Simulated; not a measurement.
# C$_{2}$H$_{5}$FGeO: what the fields show

```xyz
10

C     0.5747   -0.4123   -1.2186
C     0.1465   -1.1235   -0.0091
F     1.5204    0.5510   -1.1148
Ge   -0.5991   -2.9485   -0.0204
O    -0.6540   -0.1020   -0.6842
H     0.5951   -0.8626   -2.2212
H     0.5994   -0.7583    0.9239
H     0.4387   -3.9309    0.5587
H    -0.9333   -3.3235   -1.4766
H    -1.8790   -2.9730    0.8347
```

Geometry: B3LYP/def2-SVP.

The calculation used an electronic-structure code, isolated molecule in a Gaussian basis; Kohn-Sham density functional theory, functional PBE0.

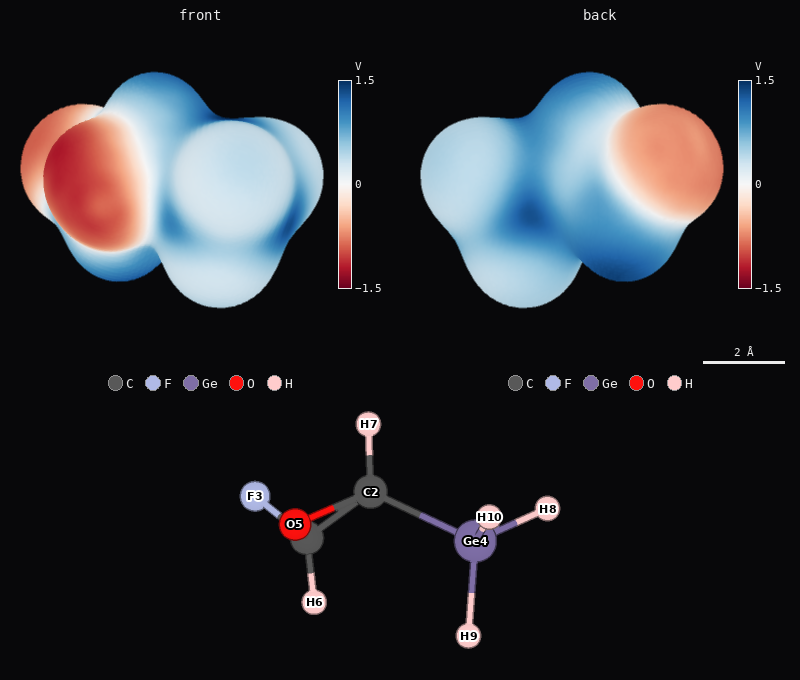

Figure 1. The electrostatic potential painted on the density surface at 0.002 e/bohr³, seen from the front and from behind; red is negative and blue positive. The bare structure is drawn below in the same view.

### Where is the surface potential most negative and most positive?

The most negative region (about −1.2 V) lies over O5, the most positive (about +1.4 V) over Ge4 and H6. O5 is a likely acceptor of a hydrogen bond.

### What dipole moment does the calculation give?

Its dipole moment is 2.08 D.

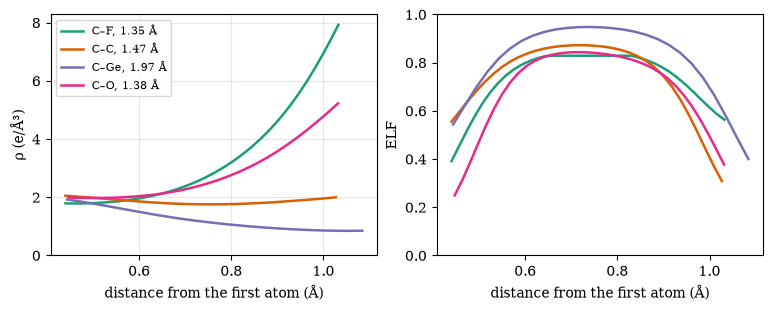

Figure 2. Total electron density and ELF along straight lines between neighbouring atoms. The curves leave out the atomic cores.

### Compare the contacts.

C–F (1.35 Å): ρ at the midpoint is about 2.3 e/Å³, with its minimum of 1.8 e/Å³ about 0.5 Å from C; the ELF peaks at about 0.85 between the atoms (a shared but strongly polarised pair).
C–C (1.47 Å): ρ is about 1.8 e/Å³ halfway; the ELF peaks at about 0.85 between the atoms, as expected for localised, covalent bonding.
C–Ge (1.97 Å): ρ at the midpoint is about 0.87 e/Å³; the ELF peaks at about 0.95 in the valence shell of C, 0.7 Å from its nucleus, and is about 0.75 at the midpoint.
C–O (1.38 Å): ρ at the midpoint is about 2.2 e/Å³, with its minimum of 2 e/Å³ about 0.5 Å from C; the ELF peaks at about 0.85 between the atoms (a polar covalent bond).

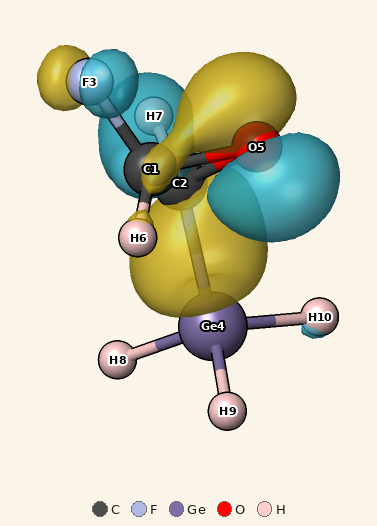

Figure 3. The HOMO at ±0.15 Å⁻³ᐟ² (yellow and cyan are the two phases), seen at an oblique angle.

### Where does this orbital lie, and at what energy?

Its weight (Hirshfeld) is mainly on O5 (about 45 %), C2 (about 20 %), Ge4 (about 15 %) and C1 (about 5 %). Its energy is −8.26 eV.

Cost: the run behind this (10 atoms in its input) took 29 s on 2 threads of Intel Xeon at 2.5 GHz (Skylake/Cascade Lake). The command was `dft run input.yaml --threads 2 --pin off --max-ram 5220MiB --events-out events.jsonl --progress --plain --runs-dir runs`. The host was shared, so the time is rough. The program was a development build.
